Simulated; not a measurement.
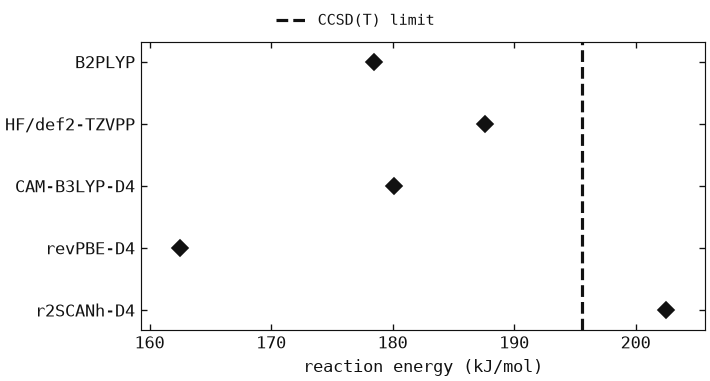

Electronic reaction energy of CH₆GeO₃ ([CH3][Ge]([OH])([OH])[OH]) → CH₄O (CO) + GeH₂O₂ ([OH][Ge][OH]) [singlet] (SMILES in brackets) at several levels (functionals in def2-TZVPP unless a basis is named), isolated molecules at PBE0-D4 triple-zeta geometries, minima by their frequencies, no zero-point or thermal terms. The line is frozen-core CCSD(T) at the basis limit (MP2 extrapolated from triple and quadruple zeta, plus CCSD(T) less MP2 in a smaller set). B2PLYP holds a correlation term that converges slowly with the basis, so part of the distance to the limit is basis error. No dispersion term is added to B2PLYP. The limit lies 12.2 kJ/mol from CCSD(T)/def2-TZVPP, so the line itself is uncertain by a part of that.

Question: What range do the values span, the line included?

Answer: From 162.5 kJ/mol (revPBE-D4) to 202.5 kJ/mol (r2SCANh-D4).

Question: Which level comes closest to the line (CCSD(T) limit), and which misses most?

Answer: Closest r2SCANh-D4 (202.5 kJ/mol), against 195.6 kJ/mol; farthest revPBE-D4 (162.5 kJ/mol).

Note: no scalar relativity up to krypton; outer-core shells are correlated without core-valence functions, which makes the correlated values less sure.
